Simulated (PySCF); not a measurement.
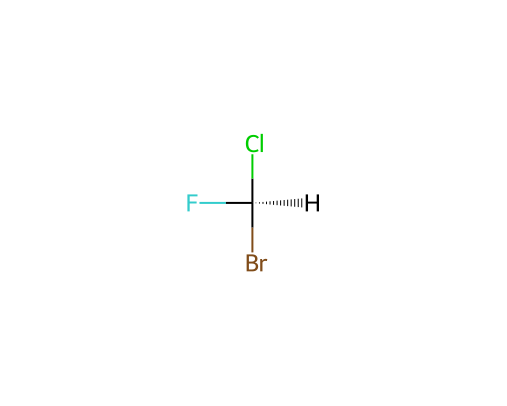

Computed geometry: GFN2-xTB optimisation. No frequency run is at hand to confirm it as a minimum. Level of theory: CAM-B3LYP/def2-SVPD, gas phase (PySCF 2.14.0). Excitations: vertical, linear response.

Q: Give the LUMO energy (Kohn–Sham orbital) at this level.

A: −0.23 eV.

Q: Estimate the lowest vertical singlet excitation.

A: 5.86 eV.

Q: Estimate the mean static polarisability.

A: 50.9 bohr³.

Q: What is the brightest of the 8 lowest singlets?

A: 8.36 eV.

The geometry is semi-empirical. Around Br such bond lengths and angles can be off by a tenth of an ångström or more and by several degrees, and values that hang on the shape move with them.

The TDDFT CAM-B3LYP/def2-SVPD run behind this (5 atoms in its input) took 7.6 s (wall time) on one thread (processor not recorded).
